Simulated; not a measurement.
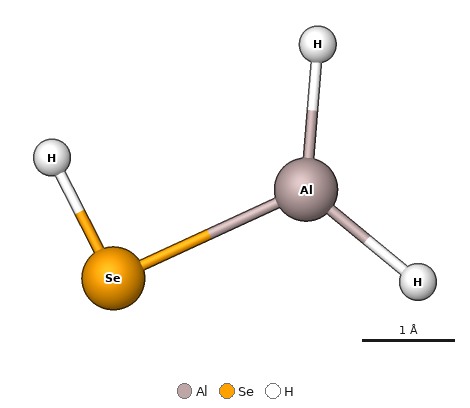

*The structure as given in the input (ball-and-stick view, seen on its broad side). Sticks mark near contacts.*

# Nudged elastic band of AlH$_{3}$Se

The run: nudged elastic band of AlH$_{3}$Se, SMILES [AlH2][SeH]. Method and program: RKS PBE-D4/def2-SVP.

It belongs to a series of runs on one base structure; here: band between the two ends.

### What the program printed
```
Engine: dft, aarch64-unknown-linux-gnu
Functional definition: PBE
  parameter kappa = 0.804
  parameter beta = 0.06672455060314922
  exchange = pbe_x(kappa = kappa, mu = beta*pi^2/3)
  correlation = pbe_c(beta = beta)
713 factors; their error is unknown
mean field evaluation 1: about -71971.3414 eV, gradient 1.6e1 eV
mean field evaluation 2: about -71971.8155 eV, gradient 1.1e1 eV
mean field evaluation 4: about -71972.2878 eV, gradient 4.0e-1 eV
mean field evaluation 8: about -71972.1771 eV, gradient 8.3e-2 eV
mean field -71972.17712656 eV, -2644.9287249071 hartree, gradient 2.3e-5 eV, S^2 0.000000; 0 other end points of the search recorded, 0 dependent functions left out
the calculation of the forces begins
reference -71972.17715924 eV, -2644.9287261081 hartree; 25, 25 occupied and 40, 40 virtual orbitals, 713 factors
713 factors; their error is unknown
mean field evaluation 16: about -71971.3414 eV, gradient 1.6e1 eV
mean field -71972.17707602 eV, -2644.9287230500 hartree, gradient 2.3e-5 eV, S^2 0.000000; 0 other end points of the search recorded, 0 dependent functions left out
[... from here on the field's lines of each further geometry are left out, up to the last ...]
NEB iter   1: max|band force component| = 8.569e-1 eV/Å  barrier→ = 0.4349 eV  barrier← = 0.4349 eV  Δτ_max = 0.1167 Å  (156 SCF iters)
NEB iter   2: max|band force component| = 1.930e-1 eV/Å  barrier→ = 0.3670 eV  barrier← = 0.3670 eV  CI = image 3  Δτ_max = 0.0668 Å  (128 SCF iters)
NEB iter   3: max|band force component| = 5.769e-2 eV/Å  barrier→ = 0.3551 eV  barrier← = 0.3550 eV  CI = image 3  Δτ_max = 0.0506 Å  (132 SCF iters)
the calculation of the forces begins
reference -71972.08764076 eV, -2644.9254363649 hartree; 25, 25 occupied and 40, 40 virtual orbitals, 713 factors
713 factors; their error is unknown
mean field -71971.82463368 eV, -2644.9157710328 hartree, gradient 8.2e-6 eV, S^2 0.000000; 1 other end points of the search recorded, 0 dependent functions left out
the calculation of the forces begins
reference -71971.82466739 eV, -2644.9157722715 hartree; 25, 25 occupied and 40, 40 virtual orbitals, 713 factors
NEB iter   4: max|band force component| = 2.142e-2 eV/Å  barrier→ = 0.3532 eV  barrier← = 0.3532 eV  CI = image 3  Δτ_max = 0.0000 Å  (248 SCF iters)
```

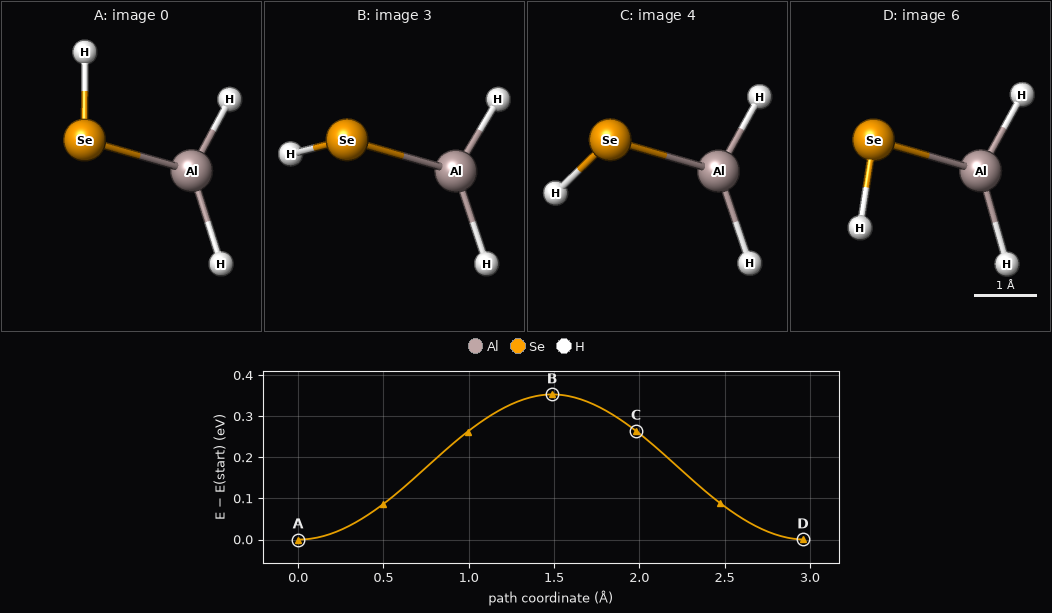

*Images of the last band (counted from 0; ball-and-stick, seen at a tilt) above the energy along the path; the line is a cubic interpolation that uses the forces.*

The highest image is number 3, 0.353 eV above the start and 0.353 eV above the end (the climbing image); start and end have the same energy. The path is 2.96 Å long. The band converged in 4 iterations.

```
Total energy: -71971.90060564 eV, -2644.9185629509 hartree
Atom 0 at    -0.304356    -0.610748     0.099383 Å, force     0.020651     0.016648     0.003052 eV/Å
Atom 1 at     1.432059     0.975552     0.405264 Å, force    -0.011580    -0.017367     0.002286 eV/Å
Atom 2 at    -1.582484    -0.585504     1.059883 Å, force     0.000028    -0.001172    -0.003146 eV/Å
Atom 3 at    -0.185655    -1.703966    -1.061528 Å, force    -0.003674     0.001063     0.001787 eV/Å
Atom 4 at     0.690235     1.850967    -0.544503 Å, force    -0.005426     0.000828    -0.003980 eV/Å
Dipole moment:    -0.152396    -0.027410    -0.085602 e Å
this run last wrote the band of iteration 4 to [file]
```

### The last band as extended XYZ (Å, eV, eV/Å)
```
5
Properties=species:S:1:pos:R:3:forces:R:3 image=0 energy=-71972.25380
Al   -0.4394   -0.5357    0.1671    0.0066   0.0026  -0.0082
Se    0.8699    1.3578    0.5273   -0.0001  -0.0039   0.0044
H    -1.2422   -1.0779    1.4332   -0.0040   0.0011   0.0052
H    -0.4776   -1.1929   -1.2866    0.0007  -0.0006   0.0010
H     1.3391    1.3750   -0.8825   -0.0032   0.0007  -0.0024
5
Properties=species:S:1:pos:R:3:forces:R:3 image=1 energy=-71972.16824
Al   -0.3921   -0.5692    0.1517   -0.0275   0.0179   0.0234
Se    1.0696    1.2075    0.5685   -0.1437   0.1016   0.0411
H    -1.3914   -0.9167    1.3431    0.0449  -0.1074   0.0511
H    -0.3524   -1.3624   -1.2347   -0.0363   0.0900  -0.0293
H     1.1160    1.5670   -0.8702    0.1627  -0.1022  -0.0863
5
Properties=species:S:1:pos:R:3:forces:R:3 image=2 energy=-71971.99131
Al   -0.3436   -0.5906    0.1322   -0.0129   0.0325   0.0311
Se    1.2768    1.0789    0.5294   -0.1227   0.0679   0.0969
H    -1.5096   -0.7503    1.2087    0.0266  -0.1102   0.0669
H    -0.2633   -1.5325   -1.1583   -0.0277   0.1020  -0.0485
H     0.8896    1.7209   -0.7535    0.1367  -0.0922  -0.1464
5
Properties=species:S:1:pos:R:3:forces:R:3 image=3 energy=-71971.90057
Al   -0.3044   -0.6107    0.0994    0.0207   0.0166   0.0031
Se    1.4321    0.9756    0.4053   -0.0116  -0.0174   0.0023
H    -1.5825   -0.5855    1.0599    0.0000  -0.0012  -0.0031
H    -0.1857   -1.7040   -1.0615   -0.0037   0.0011   0.0018
H     0.6902    1.8510   -0.5445   -0.0054   0.0008  -0.0040
5
Properties=species:S:1:pos:R:3:forces:R:3 image=4 energy=-71971.98917
Al   -0.2907   -0.6329    0.0515    0.0309  -0.0033  -0.0362
Se    1.4930    0.9053    0.2059    0.0417  -0.0623  -0.1504
H    -1.6262   -0.4424    0.9112   -0.0092   0.0873  -0.0751
H    -0.1037   -1.8747   -0.9318    0.0188  -0.1050   0.0766
H     0.5775    1.9710   -0.2783   -0.0822   0.0833   0.1851
5
Properties=species:S:1:pos:R:3:forces:R:3 image=5 energy=-71972.16404
Al   -0.2910   -0.6502   -0.0022    0.0120  -0.0112  -0.0377
Se    1.4753    0.8825   -0.0332    0.0025  -0.0169  -0.1822
H    -1.6603   -0.3167    0.7507   -0.0034   0.0655  -0.0791
H    -0.0117   -2.0210   -0.7647    0.0185  -0.0886   0.0934
H     0.5376    2.0316    0.0079   -0.0295   0.0512   0.2056
5
Properties=species:S:1:pos:R:3:forces:R:3 image=6 energy=-71972.25375
Al   -0.3577   -0.5857   -0.2122    0.0018   0.0002   0.0019
Se    1.1036    1.2103   -0.4742   -0.0094   0.0002   0.0024
H    -1.0189   -0.8533    1.2152   -0.0022   0.0041   0.0014
H    -0.6165   -1.4692   -1.5139    0.0036  -0.0016  -0.0043
H     0.9392    1.6242    0.9437    0.0063  -0.0029  -0.0014
```

This output came from the following input.

### Input
```yaml
crystal:
  periodic: [false, false, false]
  atoms:
    - { symbol: Al, position_ang: [-0.439381, -0.535722, 0.167121] }
    - { symbol: Se, position_ang: [0.869897, 1.357761, 0.527344] }
    - { symbol: H, position_ang: [-1.24223, -1.077915, 1.433192] }
    - { symbol: H, position_ang: [-0.47759, -1.192863, -1.28663] }
    - { symbol: H, position_ang: [1.339104, 1.375039, -0.882527] }
basis:
  gaussian: { orbitals: def2-SVP }
hamiltonian:
  xc: pbe
  dispersion: d4
neb:
  order_check: false
  images: 5
  f_tol: 0.03
  max_iterations: 60
  initial_path: idpp
  final_atoms:
    - { symbol: Al, position_ang: [-0.38902643, -0.59078342, -0.11630705] }
    - { symbol: Se, position_ang: [1.09148182, 1.11236239, -0.69660452] }
    - { symbol: H, position_ang: [-0.93107536, -0.67819751, 1.38193313] }
    - { symbol: H, position_ang: [-0.78312279, -1.60020834, -1.28585936] }
    - { symbol: H, position_ang: [1.06154276, 1.68312688, 0.6753378] }
```

Command:
```bash
dft run input.yaml --threads 1 --pin off --max-ram 2048MiB --backend cpu --events-out ev --progress --plain --runs-dir out
```

### Results in brief

```csv
quantity,value
outcome,converged
"highest image above the start",0.353 eV
"highest image above the end",0.353 eV
hardware,"1 thread of Arm Neoverse V2, 128 GiB of memory available, shared host"
wall time,32 s
peak memory,0.11 GiB
```

Whether the highest image is a saddle point, and of what order, was not checked.
